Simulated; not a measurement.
C2H8NO2Y

```json
{"atom": "C", "x (Å)": "-2.7743", "y (Å)": "1.5403", "z (Å)": "-0.2102"}
{"atom": "C", "x (Å)": "3.1407", "y (Å)": "0.4035", "z (Å)": "-0.2685"}
{"atom": "N", "x (Å)": "-0.4910", "y (Å)": "-2.6147", "z (Å)": "0.6465"}
{"atom": "O", "x (Å)": "-1.7373", "y (Å)": "0.6440", "z (Å)": "-0.0656"}
{"atom": "O", "x (Å)": "1.8424", "y (Å)": "-0.0294", "z (Å)": "-0.1051"}
{"atom": "Y", "x (Å)": "-0.1093", "y (Å)": "-0.5656", "z (Å)": "0.1241"}
{"atom": "H", "x (Å)": "-3.4468", "y (Å)": "1.5401", "z (Å)": "0.6704"}
{"atom": "H", "x (Å)": "-3.4044", "y (Å)": "1.3049", "z (Å)": "-1.0907"}
{"atom": "H", "x (Å)": "-2.4156", "y (Å)": "2.5807", "z (Å)": "-0.3411"}
{"atom": "H", "x (Å)": "-1.3983", "y (Å)": "-3.0526", "z (Å)": "0.8066"}
{"atom": "H", "x (Å)": "0.1970", "y (Å)": "-3.3542", "z (Å)": "0.7895"}
{"atom": "H", "x (Å)": "3.3712", "y (Å)": "0.6349", "z (Å)": "-1.3273"}
{"atom": "H", "x (Å)": "3.8764", "y (Å)": "-0.3569", "z (Å)": "0.0605"}
{"atom": "H", "x (Å)": "3.3493", "y (Å)": "1.3248", "z (Å)": "0.3109"}
```

Geometry: PBE0-D4/def2-SVP; core potentials replace the inner electrons of Y.

These are results of isolated molecule in a Gaussian basis; Kohn-Sham density functional theory, functional PBE0, not measurements.

Q: Predict the electron density and electron localisation function between the atoms.

A: C–O (1.38 Å): ρ at the midpoint is about 2.2 e/Å³, with its minimum of 1.8 e/Å³ about 0.5 Å from C; the ELF peaks at about 0.90 between the atoms: a shared but strongly polarised pair.
Y–O (2.04 Å): ρ at the midpoint is about 0.65 e/Å³; the ELF peaks at about 0.85 in the valence shell of O, 0.5 Å from its nucleus, and drops to about 0.15 between the two atoms; a largely ionic contact.
Y–N (2.15 Å): the density is about 0.61 e/Å³ at the midpoint; the ELF peaks at about 0.90 in the valence shell of N, 0.6 Å from its nucleus, and drops to about 0.25 between the two atoms; an ionic contact with no shared pair.
N–H (1.02 Å): ρ is about 2.7 e/Å³ halfway; the ELF climbs to about 1 towards the hydrogen, as it does in any bond to H: a covalent bond by its length.

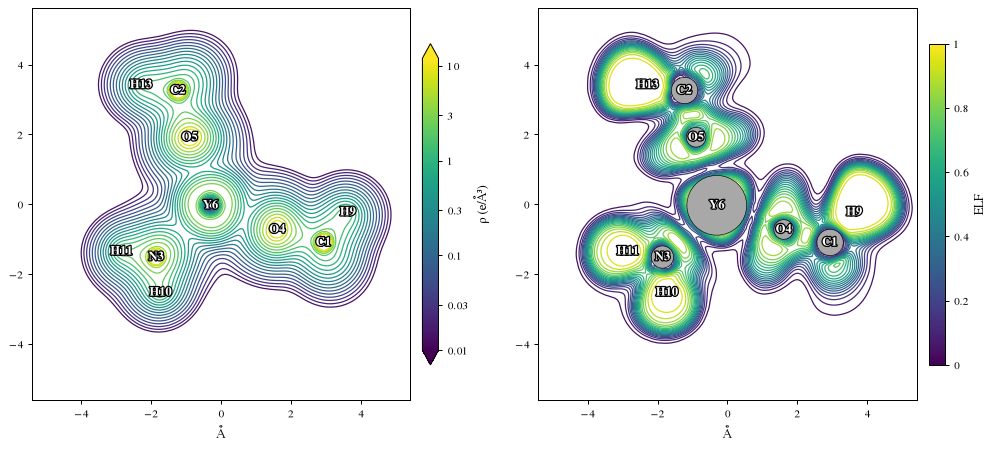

Computed electron density and electron localisation function on the plane of atoms N3, Y6 and O4, in this order. Grey discs cover the atomic cores in the ELF map. 

Timing: the run behind this (14 atoms in its input) took 8.7 s on 2 threads of Arm Neoverse V2. The command was `dft run input.yaml --threads 2 --pin off --max-ram 6090MiB --events-out events.jsonl --progress --plain --runs-dir runs`. The host was shared, and the program was a development build.
